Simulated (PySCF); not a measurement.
## Run report: C4H3N, excited-state calculation

C4H3N, SMILES C#CC1=NC1, computed with TDDFT PBE/def2-SVPD, vertical, gas phase, core orbitals frozen in the response (PySCF 2.14.0).

The geometry comes from this level: GFN2-xTB. It belongs to a series of runs on one base structure; here: PBE/def2-SVPD; 12 states.

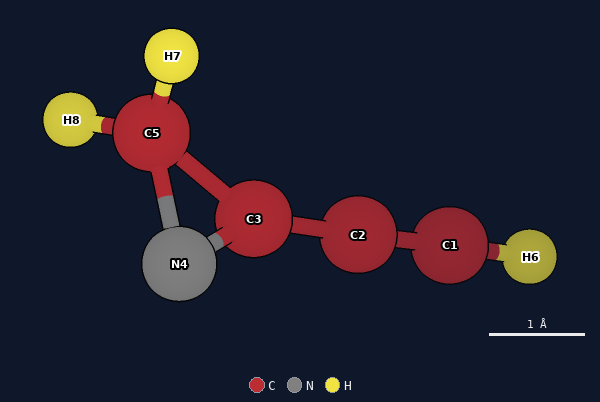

**Figure 1.** The structure (ball-and-stick view, seen at a tilt; atoms are numbered from 1 in the order of the input).

## Results in brief

```tsv
quantity	value
outcome	converged
total energy	−208.426128 hartree
HOMO	−6.42 eV
LUMO	−2.93 eV
dipole moment	2.46 D
mean polarisability	54.20 a.u.
lowest singlet excitation	3.68 eV
hardware	1 CPU thread, shared host
wall time	11 s
peak memory	0.45 GiB
```

## Remarks

Settings chosen away from the usual ones: PBE/def2-SVPD; 12 states.

## The input
```
{"job": {"kind": "uv", "xc": "PBE", "basis": "def2-SVPD", "nstates": 12, "ntriplets": 2, "tda": false}, "charge": 0, "multiplicity": 1}
C      2.321474    -0.019307    -0.092908
C      1.128365    -0.173519    -0.160343
C     -0.235551    -0.316548    -0.215607
N     -1.235781    -0.964283    -0.633905
C     -1.526427     0.227853     0.203506
H      3.363072     0.096227    -0.045506
H     -1.878698     0.056354     1.212574
H     -1.927398     1.102636    -0.292376
```

The first line tells a small driver script what to run in PySCF; the rest is the geometry in Å.

Run as:
```bash
OMP_NUM_THREADS=1 python <driver script> task.json out
```

## Log
```
coarse grid: 7272 points
cycle   1  E = -208.3466978509  dE =  7.255e-01  |g| = 3.739e-01  |ddm| = 1.404e+01
cycle   2  E = -208.3095454319  dE =  3.715e-02  |g| = 5.508e-01  |ddm| = 3.342e+00
cycle   3  E = -208.3694704149  dE = -5.992e-02  |g| = 2.585e-01  |ddm| = 1.540e+00
cycle   4  E = -208.3842825239  dE = -1.481e-02  |g| = 7.240e-02  |ddm| = 4.750e-01
cycle   5  E = -208.3854011188  dE = -1.119e-03  |g| = 3.360e-02  |ddm| = 1.334e-01
cycle   6  E = -208.3856673452  dE = -2.662e-04  |g| = 1.353e-02  |ddm| = 4.875e-02
cycle   7  E = -208.3857112855  dE = -4.394e-05  |g| = 2.819e-03  |ddm| = 1.965e-02
cycle   8  E = -208.3857135898  dE = -2.304e-06  |g| = 1.014e-03  |ddm| = 6.450e-03
final grid: 71944 points
cycle   9  E = -208.4261133184  dE = -2.222e-05  |g| = 7.292e-03  |ddm| = 1.188e-01
cycle  10  E = -208.4260953987  dE =  1.792e-05  |g| = 1.150e-02  |ddm| = 4.342e-02
cycle  11  E = -208.4261189881  dE = -2.359e-05  |g| = 5.986e-03  |ddm| = 2.606e-02
cycle  12  E = -208.4261280396  dE = -9.052e-06  |g| = 5.089e-04  |ddm| = 9.550e-03
cycle  13  E = -208.4261280408  dE = -1.200e-09  |g| = 4.975e-04  |ddm| = 1.097e-03
cycle  14  E = -208.4261281102  dE = -6.945e-08  |g| = 1.881e-05  |ddm| = 5.852e-04
cycle  15  E = -208.4261281103  dE = -2.626e-11  |g| = 1.633e-05  |ddm| = 6.162e-05
```

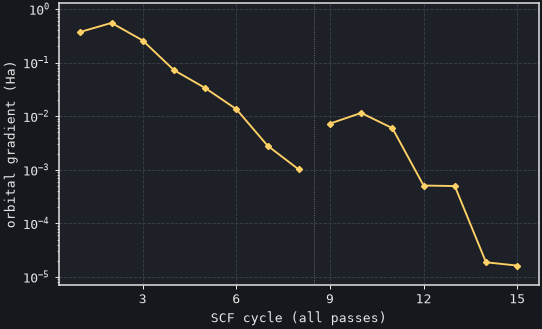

**Figure 2.** Convergence of the self-consistent field: orbital gradient against the SCF cycle. The dotted line marks the change from a coarse to the final integration grid. The first 8 cycles use a coarse grid, the final grid takes over at cycle 9, and the field converges after 15 cycles in all.

```
converged SCF energy = -208.4261281103

Static polarisability (au): isotropic 54.202, principal 34.406 41.385 86.816

Singlet excitations
state   eV       nm        f      main configurations
  1   3.6804    336.9   0.00023   H->L 0.99
  2   5.0035    247.8   0.04537   H-1->L 0.73, H->L+1 0.24
  3   5.2988    234.0   0.00011   H-2->L 0.99
  4   6.0645    204.4   0.00053   H-1->L+1 1.00
  5   6.0744    204.1   0.10965   H-3->L 0.49, H->L+1 0.38, H-1->L 0.08
  6   6.5244    190.0   0.24944   H-3->L 0.37, H->L+1 0.25, H-2->L+1 0.25
  7   6.8011    182.3   0.03237   H->L+2 0.95
  8   7.2190    171.7   0.00433   H->L+3 0.99
  9   7.3334    169.1   0.01442   H-4->L 0.81, H-1->L+2 0.16
 10   7.3593    168.5   0.02186   H-1->L+2 0.84, H-4->L 0.15
 11   7.7926    159.1   0.00042   H-1->L+3 0.95
 12   7.8114    158.7   0.00167   H-3->L+1 0.74, H->L+5 0.21

Triplet excitations (Tamm-Dancoff, eV): 3.1735 3.3398
```

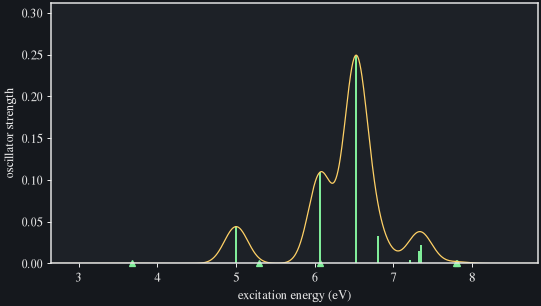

**Figure 3.** Computed excitations as sticks (degenerate states added up, dark ones marked on the axis), with a Gaussian envelope of 0.35 eV full width at half maximum, scaled to the tallest. Of the 12 states the lowest lies at 3.68 eV (f = 0.000); the strongest line is at 6.52 eV, or 190 nm (f = 0.249).

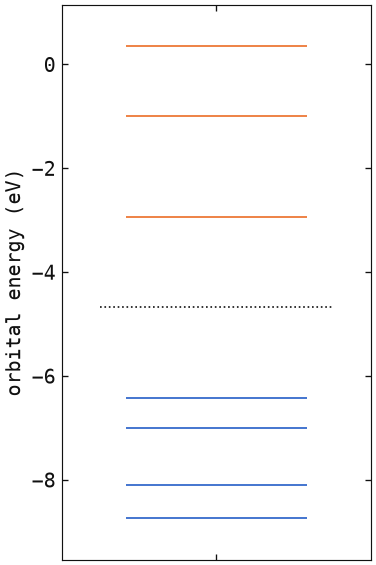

**Figure 4.** Orbital energies near the frontier; the dotted line parts filled from empty levels, and levels within 0.02 eV of each other stand side by side. Highest filled −6.42 eV, lowest empty −2.93 eV, 3.49 eV apart.

Hardware used: one thread of Arm Neoverse V1. The machine was shared with other jobs.
